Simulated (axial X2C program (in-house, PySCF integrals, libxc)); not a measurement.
**Relativistic diatomic calculation for RfH⁺**

System: RfH⁺, single determinant with Ω = 0.
Method: PBE0, two-component X2C with atomic mean-field Coulomb and Gaunt terms, Rf dyall-cv3z, H dyall-v3z (cores contracted) (axial X2C program (in-house, PySCF integrals, libxc)).

## Key numbers

| quantity | value |
| --- | --- |
| outcome | converged |
| bond length rₑ | 1.790 Å |
| ωₑ | 1900 cm⁻¹ |
| energy at the minimum | −38639.99240 hartree |
| depth below the fragments | 2.39 eV |
| hardware | 1 thread of Arm Neoverse V1, 24 GiB of memory available, shared host |
| wall time | 7 s |

## Input
```
{"zs": [104, 1], "q": 1, "bas": ["dyall-cv3z", "dyall-v3z"], "levels": ["PBE0", "HF", "BHandHLYP"], "cc": true, "r0": 1.89, "thr": -1.0, "nmax": 90, "npts": 10, "nst": 2, "ntry": 6}
```

The line is the task of a batch: nuclear charges, charge, bases, the levels to run, a first guess of the distance and further settings. This report covers PBE0 with spin-orbit coupling. The log is that of the reference distance 1.791 Å, started from orbitals converged before.

The run was one of a batch that the task file lists, launched with:
```bash
python <driver script> task.json out
```

## Output
```
two-component X2C + atomic mean field  PBE0
basis functions 239  fitting functions 1058  grid points 5069
iter        total energy     max residual
   1     -38639.992395649     4.41e-06
   2     -38639.992395650     5.86e-06
converged
one-electron -52172.91379243  Coulomb 14168.47051432  exact exchange -151.72367962  xc functional -467.00484193  nuclear repulsion 30.72832492  atomic mean-field constant -47.54892091
```

## The points of the curve

```
R (Å)    E (hartree)  dipole (D; origin at the first atom, positive when the second is positive)  highest filled (eV)  lowest empty (eV)
1.558  −38639.974523                                                                       −1.29               −12.20              −8.73
1.630  −38639.984638                                                                       −1.38               −12.20              −8.77
1.683  −38639.989196                                                                       −1.44               −12.20              −8.80
1.737  −38639.991661                                                                       −1.51               −12.20              −8.84
1.791  −38639.992396                                                                       −1.57               −12.20              −8.87
1.854  −38639.991484                                                                       −1.64               −12.20              −8.91
1.916  −38639.989055                                                                       −1.70               −12.20              −8.96
1.997  −38639.984239                                                                       −1.78               −12.19              −9.01
2.095  −38639.976521                                                                       −1.87               −12.17              −9.07
2.239  −38639.963146                                                                       −1.96               −12.11              −9.14
```

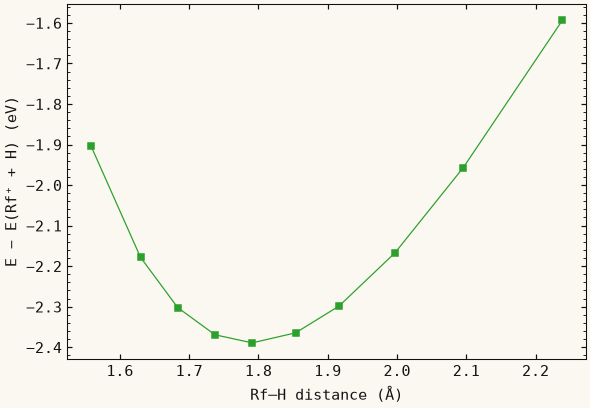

Figure 1. Energy at 10 bond lengths, for one set of occupations held fixed; the line joins the points. A polynomial of degree 6 through 9 points gives rₑ = 1.790 Å, ωₑ = 1900 cm⁻¹, ωₑxₑ = 24 cm⁻¹ and Bₑ = 5.239 cm⁻¹. The minimum lies 2.39 eV below Rf⁺ + H, each computed as one determinant at the same level.

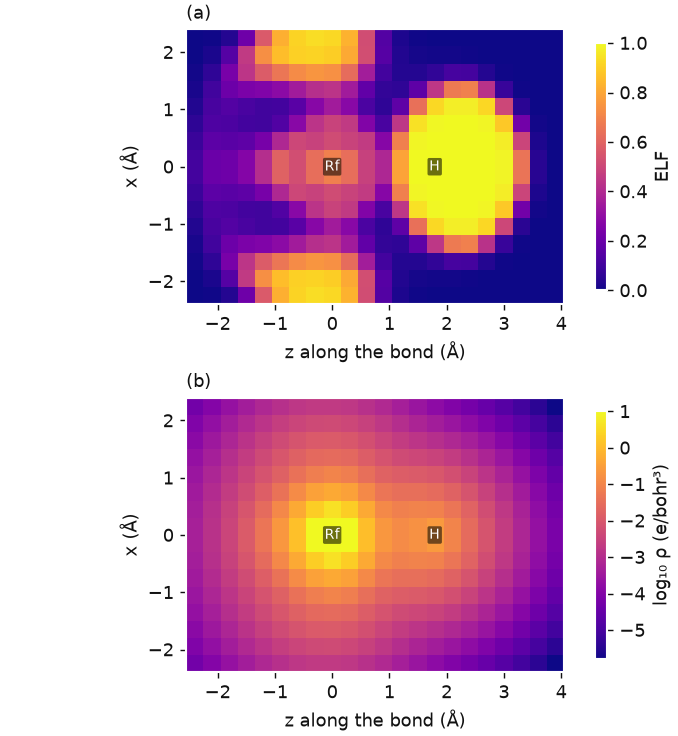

Figure 2. (a) electron localisation function; (b) electron density on a logarithmic scale, in a plane that holds the axis, at 1.79 Å, on points 0.3 Å apart (one half computed, the other mirrored); the structure near the nuclei is finer than these points.

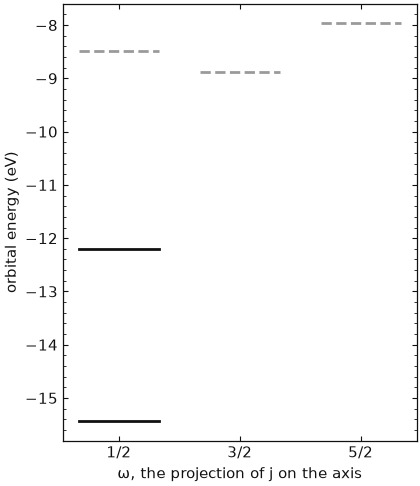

Figure 3. Orbital energies near the frontier at 1.79 Å, filled (solid) and empty (dashed); the Kramers partners at −ω are degenerate and not drawn. The highest filled spinor (1/2; 45 % Rf s, 41 % Rf d) lies at −12.20 eV, the lowest empty one (3/2; 99 % Rf d) at −8.87 eV.
